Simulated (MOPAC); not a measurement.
# C2H6O2Si (SMILES C[SiH](O)C=O): AM1

Aim: the vertical ionisation energy of C2H6O2Si at AM1, from 2 runs. 

Program for the calculation: MOPAC 23.2.5.

6 further runs of the same task are left out: 2 that didn't finish, 4 set aside as unsound or not needed.

## (1) The molecule

C2H6O2Si: 11 atoms, total charge 0, spin state singlet. As SMILES, `C[SiH](O)C=O`. Geometry: optimised at AM1. This is one conformer, not always the lowest.

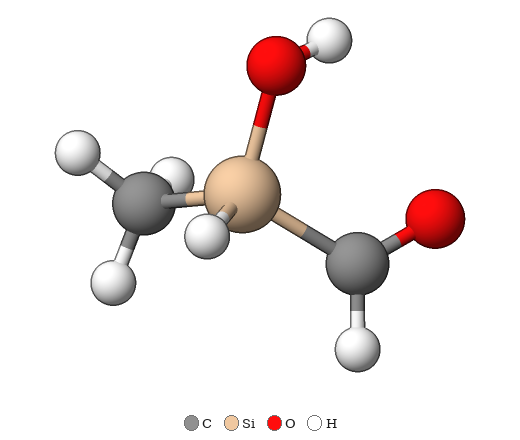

Viewed from a chosen angle; carbon grey, silicon light orange, oxygen red, hydrogen white.

## (2) The harmonic vibrations at AM1

File c2h6o2si.mop:

```
AM1 FORCE THERMO THREADS=1 AUX(PRECISION=6)
C2H6O2Si

C -0.735416 1 1.175835 1 0.548904 1
Si 0.236943 1 -0.331640 1 0.434420 1
O 1.974425 1 -0.001714 1 0.454029 1
C -0.166791 1 -1.242621 1 -1.105282 1
O 0.601202 1 -1.266183 1 -2.070590 1
H -0.647929 1 1.810665 1 -0.364291 1
H -0.399165 1 1.803883 1 1.409457 1
H -1.821486 1 0.971189 1 0.701448 1
H -0.014087 1 -1.200561 1 1.575311 1
H 2.340646 1 0.153686 1 -0.409810 1
H -1.132151 1 -1.799308 1 -1.170963 1
```

Launch:

```sh
$ mopac c2h6o2si.mop
```

c2h6o2si.out:

```text
MOPAC v23.2.5
AM1 CALCULATION RESULTS
[...]
           Empirical Formula: C2 H6 O2 Si  =    11 atoms
      MOLECULAR POINT GROUP   :   C1
[...]
 DIPOLE           X         Y         Z       TOTAL
 POINT-CHG.    -1.360    -1.217     1.596     2.424
 HYBRID        -0.516    -0.309    -1.005     1.171
 SUM           -1.876    -1.526     0.591     2.489
          GRADIENT NORM =   0.06579
[...]
          ZERO POINT ENERGY      48.555 KCAL/MOL
[...]
 FREQUENCY            63.29         C  1 -- Si 2         +21.1% (624.0%)      0.9%
[...]
 FREQUENCY            77.06         C  1 -- H  7         +32.9% (772.5%)      0.0%
[...]
 FREQUENCY          3056.72         C  4 -- H 11         +97.9% ( 99.8%)     99.8%
[...]
 FREQUENCY          3062.78         C  1 -- H  8         +52.9% ( 74.9%)     97.9%
[...]
 FREQUENCY          3166.00         C  1 -- H  6         +35.2% ( 57.0%)     97.1%
[...]
 FREQUENCY          3574.29         O  3 -- H 10         +99.6% (100.0%)     99.9%
[...]
   TEMP. (K)   PARTITION FUNCTION   H.O.F.    ENTHALPY  HEAT CAPACITY ENTROPY
                                   KCAL/MOL   CAL/MOLE    CAL/K/MOL  CAL/K/MOL
 298.00  VIB.     0.1721D+03                  3213.6460    19.7002    21.0144
         ROT.     0.1407D+06                   888.2803     2.9808    26.5377
         INT.     0.2421D+08                  4101.9263    22.6810    47.5521
         TRA.     0.8276D+27                  1480.4672     4.9680    39.4068
         TOT.                     -113.291    5582.3935    27.6490    86.9589
 200.00  VIB.     0.2729D+02                  1546.1284    14.2487    14.3014
         ROT.     0.7735D+05                   596.1613     2.9808    25.3490
[...]
           FORCE CONSTANT IN CARTESIAN COORDINATES (Millidynes/A)
    ATOM   CHEMICAL       X               Y               Z
   NUMBER   SYMBOL  FORCE CONSTANT  FORCE CONSTANT  FORCE CONSTANT
      1       C        5.343423        7.352277        7.303847
      2      Si        4.360637        5.660960        4.413070
      3       O        0.937304        4.807378        6.444143
      4       C        4.425477        9.227323       11.527193
      5       O        3.071765        4.867210       10.902587
      6       H        1.302166        1.189056        4.117208
      7       H        1.213519        2.239201        3.117764
      8       H        1.300219        4.565825        0.739209
      9       H        0.605887        0.780237        2.039270
     10       H        0.241049        1.616655        5.921832
[...]
 * JOB ENDED NORMALLY *
[...]
```

It took 0.26 s on 1 thread of Arm Neoverse N1, shared host.

## (3) The doublet cation: the energy at AM1

File job.mop:

```
AM1 DISP UHF CHARGE=1 1SCF THREADS=1 AUX(PRECISION=6)
C2H6O2Si, AM1

C     -0.735416 1     1.175835 1     0.548904 1
Si     0.236943 1    -0.331640 1     0.434420 1
O      1.974425 1    -0.001714 1     0.454029 1
C     -0.166791 1    -1.242621 1    -1.105282 1
O      0.601202 1    -1.266183 1    -2.070590 1
H     -0.647929 1     1.810665 1    -0.364291 1
H     -0.399165 1     1.803883 1     1.409457 1
H     -1.821486 1     0.971189 1     0.701448 1
H     -0.014087 1    -1.200561 1     1.575311 1
H      2.340646 1     0.153686 1    -0.409810 1
H     -1.132151 1    -1.799308 1    -1.170963 1
```

Launch:

```sh
$ mopac job.mop
```

job.out (excerpt; [...] marks lines left out):

```text
MOPAC v23.2.5
AM1 CALCULATION RESULTS
[...]
           Empirical Formula: C2 H6 O2 Si  =    11 atoms
      MOLECULAR POINT GROUP   :   C1
[...]
     SCF FIELD WAS ACHIEVED
[...]
                              SUM =        105.84662 KCAL/MOL = FINAL HEAT OF FORMATION
          TOTAL ENERGY            =      -1054.86379 EV
          ELECTRONIC ENERGY       =      -3156.95440 EV
          CORE-CORE REPULSION     =       2102.09060 EV
          COSMO AREA              =        124.05 SQUARE ANGSTROMS
          COSMO VOLUME            =        114.04 CUBIC ANGSTROMS
          IONIZATION POTENTIAL    =         16.228041 EV
          ALPHA SOMO LUMO (EV)    =        -16.269 -7.461
          BETA  SOMO LUMO (EV)    =        -16.228 -8.888
          NO. OF ALPHA ELECTRONS  =         15
          NO. OF BETA  ELECTRONS  =         14
          MOLECULAR WEIGHT        =         90.1537         POINT GROUP:  C1
[...]
                             CARTESIAN COORDINATES
   1    C       -0.735416000     1.175835000     0.548904000
[...]
              NET ATOMIC CHARGES AND DIPOLE CONTRIBUTIONS
  ATOM NO.   TYPE          CHARGE      No. of ELECS.   s-Pop       p-Pop
    1          C          -0.627724        4.6277     1.27289     3.35484
    2         Si           1.301715        2.6983     0.82810     1.87019
    3          O          -0.529170        6.5292     1.85864     4.67053
    4          C          -0.101513        4.1015     1.41357     2.68794
    5          O           0.120548        5.8795     1.91236     3.96710
    6          H           0.125095        0.8749     0.87491
    7          H           0.177015        0.8230     0.82298
    8          H           0.134387        0.8656     0.86561
    9          H          -0.137557        1.1376     1.13756
   10          H           0.246090        0.7539     0.75391
   11          H           0.291113        0.7089     0.70889
 DIPOLE           X         Y         Z       TOTAL
 POINT-CHG.    -3.484    -2.508    -1.493     4.545
 HYBRID        -0.417     0.077    -1.460     1.521
 SUM           -3.901    -2.431    -2.953     5.464
[...]
                    (S**2)  =    0.758770
[...]
 * JOB ENDED NORMALLY *
[...]
```

Run time: 0.04 s. Hardware: 1 thread of Arm Neoverse N1, shared host.

## (4) Outcome

Level: AM1.

```
                                          quantity            value
                     run 2, AM1: heat of formation  -113.3 kcal/mol
            run 2, AM1: lowest harmonic wavenumber          63 cm⁻¹
           run 2, AM1: highest harmonic wavenumber        3574 cm⁻¹
                     run 2, AM1: zero-point energy     203.2 kJ/mol
                      doublet cation: total energy     -38.76553 Eh
        doublet cation: HOMO energy (over α and β)        -16.23 eV
        doublet cation: LUMO energy (over α and β)         -8.89 eV
                 doublet cation: heat of formation   105.8 kcal/mol
                              doublet cation: ⟨S²⟩            0.759
vertical ionisation energy (to the doublet cation)         9.503 eV
```

**Reading.** Removing an electron at fixed nuclei costs 9.50 eV (917 kJ/mol). All 27 modes (run 2, AM1) are real, so the shape is a minimum at this level.
